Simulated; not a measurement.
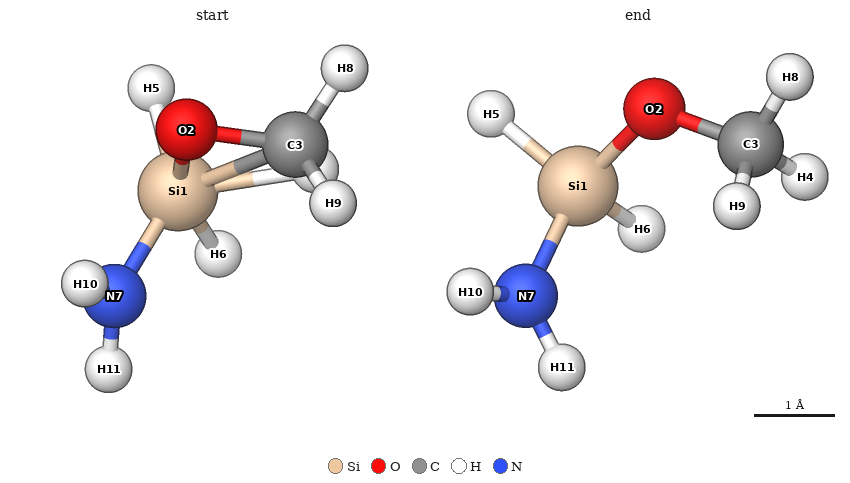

The structure of CH7NOSi (started from a transition state, displaced along its imaginary mode) before (left) and after (right) a relaxation, at one scale.

A ball-and-stick model, seen from a free direction.

These are results of an electronic-structure code, RKS PBE0-D4/def2-TZVP, not measurements. Set-up: force threshold 0.005 eV/Å; at most 200 steps.

Question: Describe what moved and what it gained.

Answer: The largest move after the best rigid fit is that of H5, 1.12 Å. By element the largest moves are H 1.12 Å, O 0.95 Å, C 0.39 Å, Si 0.36 Å, N 0.17 Å. Among the contacts that change: Si1–H4 1.786 → 2.939 Å, Si1–C3 2.034 → 2.679 Å, Si1–H6 1.613 → 1.489 Å, C3–H4 0.976 → 1.097 Å. Among the angles between lasting bonds that change: O2–Si1–H6 157.6° → 109.0°, Si1–O2–C3 81.7° → 122.7°, H5–Si1–N7 138.4° → 109.8°. Among other motions, torsion angles change about Si1–O2 by about 65°, O2–C3 by about 45°. The energy falls by 285.7 kJ/mol in 18 geometry steps. Largest force component: 6.8 eV/Å at the start, 0.0037 eV/Å at the end.

Timing: the PBE0-D4/def2-TZVP run behind this (11 atoms in its input) took 49 s of wall time on 4 threads (processor not recorded). The program was a development build.
